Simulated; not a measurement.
Geometry relaxation, with input and output: Al₁₈W (part 2 of 3)

Continued. System: Al₁₈W (slab, 19 atoms in the cell). Method: DFT PBE-D3(BJ), scalar-relativistic, plane waves, PAW, PAW set soft_1, no spin polarisation; cutoff 420 eV, 4×3×1 k-mesh, Gaussian smearing of 0.1 eV. The input holds or restrains some coordinates. It belongs to a series of runs on one base structure; here: end point B relaxed.

Geometry of the input (Å; fractional positions):
```
5.7276  0.0000  0.0000
4.2957  7.4403  0.0000
0.0000  0.0000  17.6765
Al 0.1667  0.1111  0.0566
Al 0.6667  0.1111  0.0566
Al 0.1667  0.4444  0.0566
Al 0.6667  0.4444  0.0566
Al 0.1667  0.7778  0.0566
Al 0.6667  0.7778  0.0566
Al -0.1667  0.2222  0.1889
Al 0.3333  0.2222  0.1889
Al -0.1667  0.5556  0.1889
Al 0.3333  0.5556  0.1889
Al -0.1667  0.8889  0.1889
Al 0.3333  0.8889  0.1889
Al 0.0000  0.0000  0.3211
Al 0.5000  0.0000  0.3211
Al -0.0000  0.3333  0.3211
Al 0.5000  0.3333  0.3211
Al -0.0000  0.6667  0.3211
Al 0.5000  0.6667  0.3211
W  0.1667  1.1111  0.4563
```

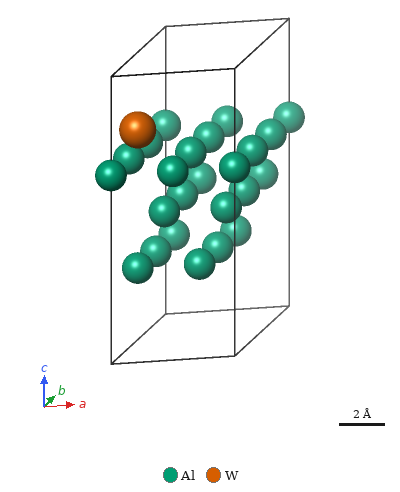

Figure 1. The geometry at step 4 of the log (spheres-only view of the cell of the calculation, with the vacuum cut short, seen slightly off an axis).

```
NSCF: frozen V_eff on 7 k-points
the band table was solved once a step of the walk had ended and its energy, with any forces and stress, was formed, with the checks that follow a solve (2890 applications of the Hamiltonian). They found nothing against the state; the energy, forces and stress were not computed again (output.eigenvalues in the input reference)
WARN: The output density's exchange-correlation potential varies sharply where the density is thin. Do not read a vacuum level from v_tot or v_xc, or from such a field of the output density. On a cell that repeats whose density bears no net charge and no dipole along the vacuum's axis use v_es (v_loc + v_h of the components); under efield.dipole_correction with no amplitude use v_es + v_field, which holds any external_charges[].barrier, or the levels of the report's work_function block, which leave it out; under a non-zero efield.amplitude the vacuum is tilted and has no level; on a cell that repeats and bears such a dipole with no correction it is tilted too, and efield.dipole_correction with no amplitude gives each side of its ramp a level where efield: is served; in a cell that repeats whose density bears a net charge (total_charge, or a fill off its count) it is curved and has none; of a slab under crystal.periodic whose density bears no net charge use v_es, which has a level on each side, short of where the two are joined; of another it falls or rises all the way out and has none; of a slab beside external_charges read slab_vacuum_level instead, which it has where they leave it neutral. The grid or the basis barely resolves most such structure, and the values can differ between equally converged runs; as a rule a tighter scf.convergence.dr2_threshold does not remove it. Where the density itself ripples (under the LDA too) a higher basis.ecutwfc lessens it. The files hold the spikes' plane waves up to the density's cutoff. Files: v_tot_of_output_density and the like, and their columns of v_z.tsv (output.write_potential); v_xc_of_output_density and the like, and their columns of v_comp_z.tsv (output.write_potential_components). Measured: with its Gaussian average of σ = 0.25 Å subtracted twice, the exchange-correlation potential is over 0.1 eV at 7581 of the grid points where the equally averaged density (valence and model cores) is under 1e-3 e/Å³, and 1.14 eV at the most among them, at an averaged density of 1.2e-6 e/Å³. The input density's (outcome.potential() and, of a run that writes arrays, v_tot and v_xc) is over 0.1 eV, so measured, at 7139 points of its own thin density, 1.15 eV at the most. See output.write_potential in the manual, Limitations
Free energy (F): -20056.965866 eV
Harris-Foulkes:  -20056.965866 eV  (|F-HF|=1.60e-9)
Internal energy: -20056.917866 eV  (E = F + TS)
E sigma→0 (E₀):  -20056.941866 eV
Entropy (-TS):   -0.048000 eV (-2.526 meV/atom)
Fermi energy:    1.380792 eV
--- Per-component energies (eV) ---
  E_band       = -507.599552
  E_kinetic    = 811.036609
  E_local      = -9931.302986  (includes V_loc(G=0)·N_el)
  E_nonlocal   = 160.093199
[...]
  E_hartree    = 4708.139068
  E_xc         = -932.307989
  E_vxc        = -737.608203  (∫ρ·V_xc dr)
  E_paw        = -17027.749838  (= ΣΔE_a)
  E_vpaw       = -226.099147  (= ΣTr[D̂ρ^β])
  E_aug_tail   = 0.000117  (compensation charges beyond the density's cutoff)
  E_ewald      = 2159.780255
  E_disp       = -4.606302  (pairwise vdW)
  E_smearing   = -0.048000  (= −TS)
  E_closure    = -0.000000  (closes the sum)
  Σ components = -20056.965866   (vs F -20056.965866, Δ=0.00e0)
--- Forces (eV/Å), atoms counted from 1 ---
  atom   1  Al     0.02022108    -0.08447806    -0.01319440
  atom   2  Al     0.01815384     0.03232971     0.01885846
  atom   3  Al     0.08196809     0.02796373    -0.05449442
  atom   4  Al    -0.10293751    -0.00820294     0.01219772
  atom   5  Al     0.10586554    -0.04257463     0.06632773
  atom   6  Al    -0.11178356     0.07936335    -0.02956271
  atom   7  Al    -0.00372163    -0.00238158    -0.00350819
  atom   8  Al    -0.00026888     0.00100389     0.00736677
  atom   9  Al    -0.00329209     0.00014368    -0.00296533
  atom  10  Al     0.00125020    -0.00400576    -0.00167657
  atom  11  Al     0.00029753     0.00418980    -0.00349039
  atom  12  Al    -0.00329155    -0.00216794    -0.00756991
  atom  13  Al     0.01650435    -0.00483555    -0.00602692
  atom  14  Al    -0.00446605    -0.00592209     0.00564857
  atom  15  Al    -0.00518512    -0.00236051    -0.00354773
  atom  16  Al    -0.00788543     0.00873429     0.00138938
  atom  17  Al    -0.00619988     0.00359855     0.01670333
  atom  18  Al    -0.00115600     0.00132439    -0.00209094
  atom  19  W      0.00585550    -0.00183629    -0.00046921
  max |Σ_I F_I| component: 1.14e-4 eV/Å
--- Band table (eV; the first three rows and the last of 7) ---
  k-point 0: bands = ["-71.9148", "-36.3295", "-36.1734", "-36.1150", "-9.0843", "-7.4412", "-6.4509", "-6.4293", "-4.9700", "-4.8594", "-4.7943", "-4.5751", "-4.4452", "-3.2640", "-3.2551", "-3.0162", "-2.8419", "-2.4416", "-2.3466", "-1.9839", "-1.8579", "-1.5427", "-0.9389", "-0.8526", "-0.6087", "-0.3009", "0.0819", "0.1489", "0.3109", "0.6133", "0.7262", "0.7754", "0.8629", "1.0651", "1.4099", "1.4816", "1.7486", "1.8768", "2.1028", "2.2181", "2.4005", "2.9406", "3.0061", "3.1051", "3.1360", "3.2168", "3.5314", "3.7976", "3.9199", "4.0213", "4.2658", "4.3365", "4.5364"]
  k-point 1: bands = ["-71.9148", "-36.3295", "-36.1734", "-36.1150", "-8.7946", "-7.8996", "-7.1387", "-6.2588", "-4.6833", "-4.6380", "-4.4469", "-4.2343", "-3.8278", "-3.7302", "-3.1173", "-2.8998", "-2.7169", "-2.4813", "-2.2869", "-1.9373", "-1.7706", "-1.6709", "-1.1007", "-0.9050", "-0.7531", "-0.6439", "-0.4120", "-0.3427", "-0.0995", "0.1005", "0.4683", "0.8067", "0.9658", "1.2052", "1.3616", "1.5290", "1.7097", "1.9574", "2.2042", "2.3352", "2.5714", "2.6629", "2.8098", "2.9770", "3.1002", "3.3429", "3.5841", "3.7740", "3.9048", "4.5856", "4.6782", "4.8876", "4.9348"]
  k-point 2: bands = ["-71.9148", "-36.3295", "-36.1734", "-36.1150", "-8.7125", "-7.1312", "-6.9912", "-6.1050", "-5.7490", "-5.4258", "-5.1062", "-4.5718", "-4.4810", "-4.1334", "-3.5312", "-2.9438", "-2.2586", "-2.0638", "-1.7612", "-1.6259", "-1.3367", "-1.1878", "-0.8795", "-0.5536", "-0.3281", "-0.1904", "-0.0789", "0.0232", "0.3223", "0.4278", "0.6588", "0.8143", "1.0451", "1.2345", "1.3105", "1.5133", "1.7219", "1.8065", "1.9661", "2.1788", "2.4934", "2.5836", "2.9237", "3.0768", "3.4302", "3.5577", "3.8481", "4.0605", "4.1663", "4.4915", "4.5880", "4.6552", "4.8575"]
  k-point 6: bands = ["-71.9148", "-36.3295", "-36.1734", "-36.1150", "-7.9713", "-7.7405", "-6.6518", "-6.3380", "-6.0948", "-5.5501", "-5.1576", "-4.9872", "-3.9987", "-3.8424", "-3.6457", "-3.5712", "-3.5140", "-2.5663", "-2.1129", "-1.5546", "-1.2512", "-0.9289", "-0.6371", "-0.5725", "-0.0735", "0.1991", "0.4720", "0.5580", "0.6967", "0.8289", "1.1460", "1.2042", "1.5061", "1.5906", "1.6330", "1.9167", "2.0657", "2.2324", "2.3868", "2.5633", "2.6328", "2.7669", "2.9374", "2.9568", "3.4109", "3.6280", "3.6824", "3.8997", "4.1438", "4.2502", "4.4544", "4.5773", "4.7126"]
--- Relaxed structure (18 steps of the walk, 18 accepted, 0 SCFs on fresh bases) ---
  F+E_penalty+E_count = -20056.96586599 eV   max|allowed force component| = 1.670e-2 eV/Å
  atoms:
    - { symbol: Al, position: [0.16666666000000002, 0.11111110999999999, 0.05657216999999999] }
    - { symbol: Al, position: [0.6666666500000001, 0.11111110999999999, 0.05657216999999999] }
    - { symbol: Al, position: [0.16666664000000014, 0.44444444999999994, 0.05657216999999999] }
    - { symbol: Al, position: [0.6666666300000001, 0.44444444999999994, 0.05657216999999999] }
    - { symbol: Al, position: [0.1666666200000001, 0.7777777899999999, 0.05657216999999999] }
    - { symbol: Al, position: [0.6666666100000003, 0.7777777899999999, 0.05657216999999999] }
    - { symbol: Al, position: [-0.17491371887003915, 0.21904880488628245, 0.1900235009282297] }
    - { symbol: Al, position: [0.32373105771093846, 0.22282212784915942, 0.19083032321174082] }
    - { symbol: Al, position: [-0.17443387744177907, 0.5589789785292651, 0.18376614833423588] }
    - { symbol: Al, position: [0.3256674407294121, 0.5552436982412299, 0.18725293069257692] }
    - { symbol: Al, position: [-0.16111599282257094, 0.8873051932529892, 0.1878494387381646] }
    - { symbol: Al, position: [0.3302590600344716, 0.8926217907560271, 0.18947626881413143] }
    - { symbol: Al, position: [0.060828707067324475, 0.030461834520142658, 0.3413907470970852] }
    - { symbol: Al, position: [0.5795246010978247, -0.022167333893688326, 0.32113122414834316] }
    - { symbol: Al, position: [-0.06823028005666446, 0.3711176499485883, 0.31041488637564757] }
    - { symbol: Al, position: [0.49063610591018886, 0.33221392895853424, 0.3229534393364969] }
    - { symbol: Al, position: [0.01160730305354929, 0.656768468381161, 0.3198636729378238] }
    - { symbol: Al, position: [0.4733483790937699, 0.6822517685790264, 0.3148809316169316] }
    - { symbol: W, position: [0.2645398426636155, 1.211302046938854, 0.40911702111396925] }
```

Trajectory as extended XYZ (Å, eV, eV/Å), 18 frames, from step=1 to step=18
```
19
Lattice="5.7276 0.0000 0.0000 4.2957 7.4403 0.0000 0.0000 0.0000 17.6765" Properties=species:S:1:pos:R:3:forces:R:3 step=1 energy=-20054.69435
Al    1.4319    0.8267    1.0000    0.0043   0.0283   0.0463
Al    4.2957    0.8267    1.0000    0.0252   0.0186   0.1115
Al    2.8638    3.3068    1.0000    0.0044   0.0133   0.0587
Al    5.7276    3.3068    1.0000    0.0175   0.0185   0.0693
Al    4.2957    5.7869    1.0000    0.0308  -0.0369   0.0278
Al    7.1595    5.7869    1.0000   -0.0294  -0.0082   0.0361
Al    0.0000    1.6534    3.3383    0.0355  -0.0373   0.0240
Al    2.8638    1.6534    3.3383   -0.0375  -0.0204   0.0324
Al    1.4319    4.1335    3.3383    0.0246  -0.0088   0.0265
Al    4.2957    4.1335    3.3383   -0.0440   0.0096  -0.0399
Al    2.8638    6.6136    3.3383   -0.0015  -0.0164   0.0695
Al    5.7276    6.6136    3.3383    0.0095   0.0055   0.1011
Al    0.0000    0.0000    5.6765    0.3665   0.1755   1.1342
Al    2.8638    0.0000    5.6765   -0.3732   0.1878   1.1423
Al    1.4319    2.4801    5.6765   -0.0236  -0.3542   1.1634
Al    4.2957    2.4801    5.6765   -0.0209  -0.0159   0.1909
Al    2.8638    4.9602    5.6765   -0.0054  -0.0140  -0.1022
Al    5.7276    4.9602    5.6765   -0.0196   0.0611   0.0572
W     5.7276    8.2670    8.0665    0.0372  -0.0058  -4.1506
19
Lattice="5.7276 0.0000 0.0000 4.2957 7.4403 0.0000 0.0000 0.0000 17.6765" Properties=species:S:1:pos:R:3:forces:R:3 step=2 energy=-20055.60103
Al    1.4319    0.8267    1.0000    0.0027   0.0232   0.0443
Al    4.2957    0.8267    1.0000    0.0280   0.0172   0.1047
Al    2.8638    3.3068    1.0000    0.0007   0.0105   0.0549
Al    5.7276    3.3068    1.0000    0.0222   0.0267   0.0663
Al    4.2957    5.7869    1.0000    0.0371  -0.0309   0.0221
Al    7.1595    5.7869    1.0000   -0.0380  -0.0140   0.0379
Al    0.0021    1.6512    3.3427    0.0291  -0.0277   0.0568
Al    2.8614    1.6520    3.3432   -0.0272  -0.0237   0.0604
Al    1.4328    4.1321    3.3413    0.0070  -0.0272   0.0612
Al    4.2936    4.1336    3.3367   -0.0311   0.0081  -0.0280
Al    2.8637    6.6138    3.3450   -0.0013   0.0157   0.1145
Al    5.7281    6.6144    3.3463    0.0142   0.0005   0.1112
Al    0.0072    0.0027    5.7197    0.2123   0.1090   0.8616
Al    2.8562    0.0033    5.7199   -0.2300   0.1295   0.8660
Al    1.4304    2.4750    5.7210   -0.0232  -0.2066   0.8482
Al    4.2944    2.4793    5.6886   -0.0182  -0.0318   0.1988
Al    2.8633    4.9596    5.6717   -0.0087  -0.0049  -0.0943
Al    5.7264    4.9631    5.6808   -0.0145   0.0496   0.0557
W     5.7297    8.2667    7.8716    0.0387  -0.0231  -3.4459
19
Lattice="5.7276 0.0000 0.0000 4.2957 7.4403 0.0000 0.0000 0.0000 17.6765" Properties=species:S:1:pos:R:3:forces:R:3 step=3 energy=-20055.92309
Al    1.4319    0.8267    1.0000    0.0064   0.0255   0.0035
Al    4.2957    0.8267    1.0000    0.0136   0.0096   0.0433
Al    2.8638    3.3068    1.0000    0.0086   0.0186   0.0444
Al    5.7276    3.3068    1.0000    0.0156   0.0408   0.0268
Al    4.2957    5.7869    1.0000    0.0307  -0.0536   0.0142
Al    7.1595    5.7869    1.0000   -0.0378  -0.0208  -0.0009
Al   -0.0054    1.6499    3.3210   -0.0289   0.0196   0.0007
Al    2.8607    1.6528    3.3212    0.0340   0.0128   0.0113
Al    1.4260    4.1354    3.3362    0.0070   0.0095  -0.0271
Al    4.2895    4.1266    3.3450   -0.0222   0.0005  -0.0292
Al    2.8612    6.6049    3.3287   -0.0045  -0.0182  -0.0219
Al    5.7252    6.6065    3.3191    0.0083  -0.0400   0.0415
Al   -0.0219   -0.0181    5.6069    0.3239   0.2161   0.9035
Al    2.8713   -0.0145    5.6072   -0.3555   0.2332   0.9235
Al    1.4161    2.5218    5.6095    0.0023  -0.4263   0.9157
Al    4.2844    2.4818    5.7585   -0.0309  -0.1524   0.1511
Al    2.8566    4.9518    5.6504    0.0057   0.0131  -0.0523
Al    5.7140    4.9690    5.6994   -0.0254   0.1258   0.0438
W     5.7211    8.2757    7.6720    0.0493  -0.0138  -2.9940
19
Lattice="5.7276 0.0000 0.0000 4.2957 7.4403 0.0000 0.0000 0.0000 17.6765" Properties=species:S:1:pos:R:3:forces:R:3 step=4 energy=-20056.34106
Al    1.4319    0.8267    1.0000    0.0074   0.0113   0.0464
Al    4.2957    0.8267    1.0000    0.0151   0.0031   0.0344
Al    2.8638    3.3068    1.0000    0.0101   0.0107   0.0714
Al    5.7276    3.3068    1.0000    0.0177   0.0417   0.0265
Al    4.2957    5.7869    1.0000    0.0377  -0.0410   0.0372
Al    7.1595    5.7869    1.0000   -0.0417  -0.0159   0.0068
Al   -0.0063    1.6514    3.3259   -0.0018   0.0179   0.0070
Al    2.8628    1.6529    3.3265    0.0120   0.0097   0.0198
Al    1.4262    4.1326    3.3402    0.0118  -0.0407   0.0525
Al    4.2881    4.1272    3.3434   -0.0312   0.0113  -0.0095
Al    2.8610    6.6075    3.3364    0.0029   0.0270   0.0833
Al    5.7263    6.6048    3.3272    0.0096  -0.0236   0.0232
Al   -0.0095   -0.0073    5.6642   -0.3922  -0.1964  -0.1526
Al    2.8563   -0.0021    5.6658    0.3967  -0.1988  -0.1945
Al    1.4165    2.5016    5.6651   -0.0075   0.4268  -0.1975
Al    4.2825    2.4688    5.7728   -0.0248  -0.1054   0.1406
Al    2.8569    4.9532    5.6472   -0.0058   0.0085  -0.0650
Al    5.7127    4.9776    5.7036   -0.0109   0.0708   0.0309
W     5.7260    8.2734    7.4736   -0.0050  -0.0170   0.0432
19
Lattice="5.7276 0.0000 0.0000 4.2957 7.4403 0.0000 0.0000 0.0000 17.6765" Properties=species:S:1:pos:R:3:forces:R:3 step=5 energy=-20056.43637
Al    1.4319    0.8267    1.0000    0.0249   0.0284   0.0254
Al    4.2957    0.8267    1.0000   -0.0181   0.0086  -0.0643
Al    2.8638    3.3068    1.0000    0.0272   0.0015   0.0526
Al    5.7276    3.3068    1.0000   -0.0070   0.0404  -0.0240
Al    4.2957    5.7869    1.0000    0.0200  -0.0774   0.0195
Al    7.1595    5.7869    1.0000   -0.0358  -0.0110  -0.0726
Al   -0.0276    1.6635    3.3015    0.0109   0.0000  -0.0297
Al    2.8690    1.6628    3.3072   -0.0003  -0.0085  -0.0269
Al    1.4134    4.1366    3.3249    0.0045   0.0067  -0.0298
Al    4.2758    4.1166    3.3585    0.0145   0.0060   0.0144
Al    2.8538    6.5964    3.3006   -0.0015  -0.0081  -0.0612
Al    5.7172    6.5899    3.2929   -0.0062   0.0019  -0.0238
Al   -0.0809   -0.0385    5.5439   -0.0157  -0.0197   0.0231
Al    2.8848   -0.0378    5.5402    0.0143  -0.0530   0.0188
Al    1.3872    2.5677    5.5489   -0.0237   0.0699   0.0875
Al    4.2516    2.4164    5.9155   -0.0302  -0.1124   0.0659
Al    2.8427    4.9356    5.6106    0.0147  -0.0031   0.0228
Al    5.6772    5.0131    5.7320    0.0044   0.0630   0.0212
W     5.7075    8.2723    7.3116    0.0029   0.0667  -0.0202
19
Lattice="5.7276 0.0000 0.0000 4.2957 7.4403 0.0000 0.0000 0.0000 17.6765" Properties=species:S:1:pos:R:3:forces:R:3 step=6 energy=-20056.46954
Al    1.4319    0.8267    1.0000    0.0370   0.0294   0.0081
Al    4.2957    0.8267    1.0000   -0.0306   0.0128  -0.0818
Al    2.8638    3.3068    1.0000    0.0233  -0.0084   0.0620
Al    5.7276    3.3068    1.0000   -0.0094   0.0352  -0.0305
Al    4.2957    5.7869    1.0000    0.0329  -0.0793   0.0124
Al    7.1595    5.7869    1.0000   -0.0519   0.0022  -0.1010
Al   -0.0260    1.6673    3.2955   -0.0214  -0.0041  -0.0192
Al    2.8627    1.6653    3.3185    0.0350  -0.0168   0.0071
Al    1.4171    4.1450    3.3201    0.0093   0.0001  -0.0100
Al    4.2818    4.1117    3.3867    0.0082  -0.0365   0.0230
Al    2.8540    6.5939    3.2827   -0.0023   0.0220   0.0094
Al    5.7112    6.5882    3.2811    0.0102   0.0268   0.0038
Al   -0.0887   -0.0267    5.5264    0.0061   0.0214  -0.0092
Al    2.8742   -0.0612    5.5217   -0.0357  -0.0433   0.0058
Al    1.3363    2.6333    5.5525   -0.0816   0.0121  -0.0064
Al    4.1773    2.3381    6.0839   -0.0829  -0.0743   0.0685
Al    2.8484    4.9357    5.6256    0.0118   0.0081  -0.0002
Al    5.6532    5.0463    5.7691    0.0144  -0.0118  -0.0159
W     5.7081    8.3212    7.2793    0.1278   0.1044   0.0740
19
Lattice="5.7276 0.0000 0.0000 4.2957 7.4403 0.0000 0.0000 0.0000 17.6765" Properties=species:S:1:pos:R:3:forces:R:3 step=7 energy=-20056.53191
Al    1.4319    0.8267    1.0000    0.0563   0.0267  -0.0044
Al    4.2957    0.8267    1.0000   -0.0402   0.0038  -0.0893
Al    2.8638    3.3068    1.0000    0.0180  -0.0161   0.0647
Al    5.7276    3.3068    1.0000   -0.0074   0.0354  -0.0407
Al    4.2957    5.7869    1.0000    0.0516  -0.0766   0.0360
Al    7.1595    5.7869    1.0000   -0.0650   0.0209  -0.1002
Al   -0.0278    1.6652    3.2867    0.0029  -0.0145  -0.0300
Al    2.8667    1.6592    3.3366    0.0121  -0.0056   0.0187
Al    1.4261    4.1500    3.3120    0.0153  -0.0048  -0.0065
Al    4.2901    4.0952    3.4106   -0.0040  -0.0155  -0.0070
Al    2.8620    6.5981    3.2830    0.0197   0.0119   0.0237
Al    5.7125    6.5941    3.2778    0.0021   0.0083   0.0069
Al   -0.0722    0.0014    5.5333    0.0163   0.0420  -0.0030
Al    2.8670   -0.0922    5.5179   -0.0581  -0.0418   0.0405
Al    1.2734    2.6837    5.5486   -0.1144  -0.0638  -0.0194
Al    4.0837    2.2625    6.2381   -0.2440  -0.0648   0.1250
Al    2.8585    4.9361    5.6331    0.0041   0.0058  -0.0010
Al    5.6376    5.0578    5.7781    0.0039  -0.0232  -0.0381
W     5.7452    8.3881    7.2757    0.3309   0.1719   0.0243
```

Time and hardware: a run of the PBE-D3(BJ) relaxation behind this (19 atoms in its input) took 3.5 min of wall time on 2 threads of Arm Neoverse V1, with a peak memory of 0.97 GiB. The command was `dft run input.yaml --threads 2 --pin off --max-ram 5120MiB --backend cpu --events-out ev --progress --plain --runs-dir out`. The host was shared, and the program was a development build.
